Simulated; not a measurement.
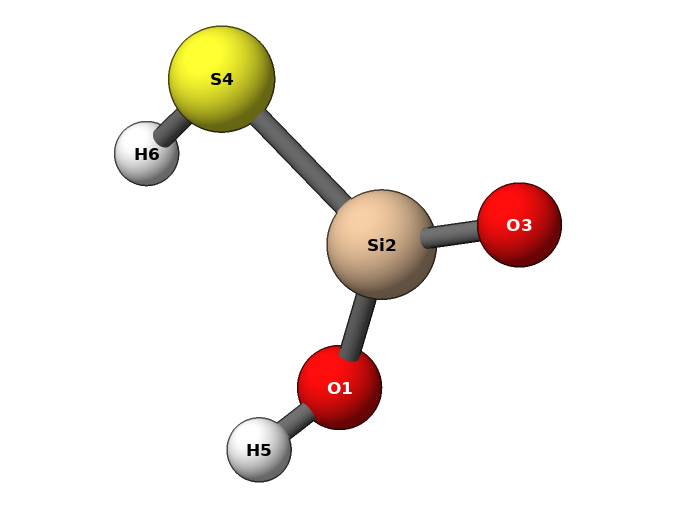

The questions are on Mulliken charges. The computed structure is the end point of a PBE-D4/def2-SVP optimisation. No frequency run is at hand to confirm it as a minimum. Level of theory: RKS PBE-D4/def2-SVP.

Which atom carries the highest charge (most positive or least negative)?

Si2 (0.60 e).

And the lowest?

O3 (−0.38 e).

List the Mulliken charges.

```csv
atom,value (e)
O1,−0.34
Si2,0.60
O3,−0.38
S4,−0.18
H5,0.21
H6,0.10
```

Mulliken values depend strongly on the basis set and can even reverse the polarity of a bond.

Timing: the run behind this (6 atoms in its input) took 10 s of wall time on 2 threads of Arm Neoverse V2. The host was shared, and the program was a development build.
